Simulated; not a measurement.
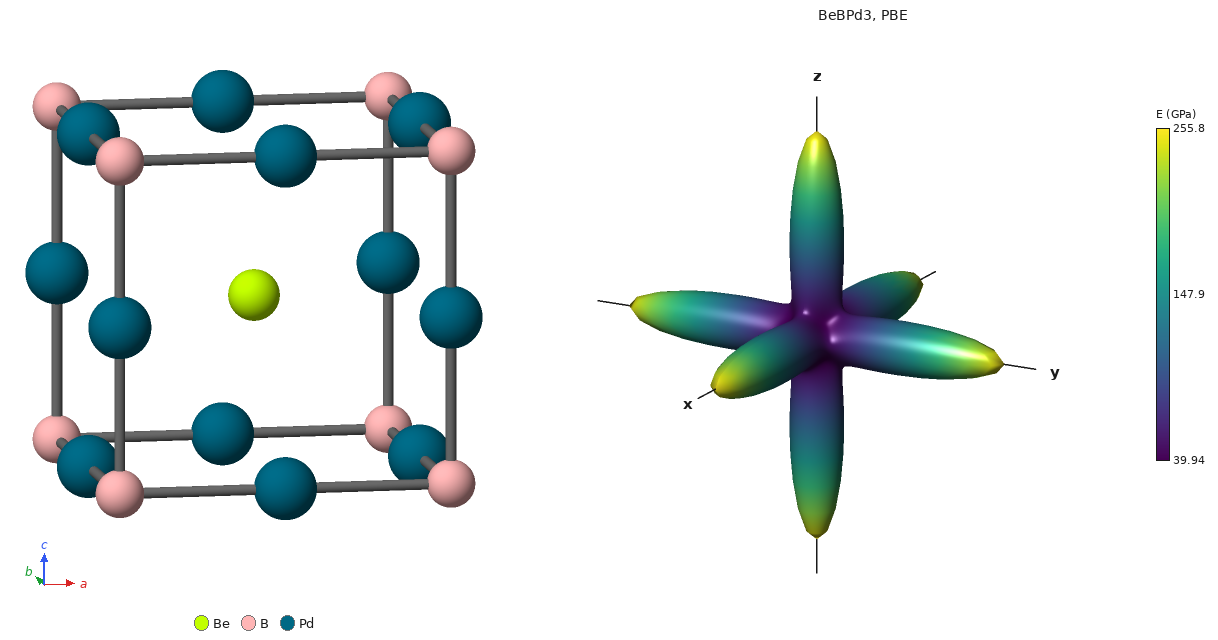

The figure shows the Young's modulus as a surface whose radius and colour give its value in each direction for BeBPd₃, space group Pm-3m (No. 221) (cell built by us, not taken from a database). The cell is drawn beside the plot.

The given structure:
```yaml
crystal:
  lattice:
    - [4.09081, 0.00000, 0.00000]
    - [0.00000, 4.09081, 0.00000]
    - [0.00000, 0.00000, 4.09081]
  atoms:
    - { symbol: Be, position: [0.50000, 0.50000, 0.50000] }
    - { symbol: B, position: [0.00000, 0.00000, 0.00000] }
    - { symbol: Pd, position: [0.50000, 0.00000, 0.00000] }
    - { symbol: Pd, position: [0.00000, 0.50000, 0.00000] }
    - { symbol: Pd, position: [0.00000, 0.00000, 0.50000] }
```

Computed with an electronic-structure code: elastic stress-strain coefficients at zero temperature from small strains of the given cell, Voigt order xx yy zz yz xz xy, Cartesian axes of the cell vectors; plane waves with PAW datasets, Γ-centred k mesh. Level: PBE, no spin polarisation.

```
         setting        value
     wave cutoff       420 eV
          k mesh     10×10×10
     occupations  Fermi–Dirac
  smearing width      0.15 eV
            ions      relaxed
strain amplitude        0.005
```

### Between which limits does E lie over all directions?

Over all directions E runs from 40 to 256 GPa, a ratio of 6.4, a strong anisotropy.

### What is E along the Cartesian axes and along their diagonal?

E is 256 GPa along x, y and z alike, and 40 GPa along the body diagonal x + y + z.

Keep in mind: cell is a saddle point at the zone centre; metal sensitive to the k mesh.

The computed values:

Stiffness matrix C (GPa), Voigt order:
```tsv
	xx	yy	zz	yz	xz	xy
xx	296.4	88.4	88.4	0.0	0.0	0.0
yy	88.4	296.4	88.4	0.0	0.0	0.0
zz	88.4	88.4	296.4	0.0	0.0	0.0
yz	0.0	0.0	0.0	13.7	0.0	0.0
xz	0.0	0.0	0.0	0.0	13.7	0.0
xy	0.0	0.0	0.0	0.0	0.0	13.7
```

Run time: the PBE elastic-constant run behind this (5 atoms in its input) took 1.9 min (wall time) on one thread (processor not recorded). The program was a development build.
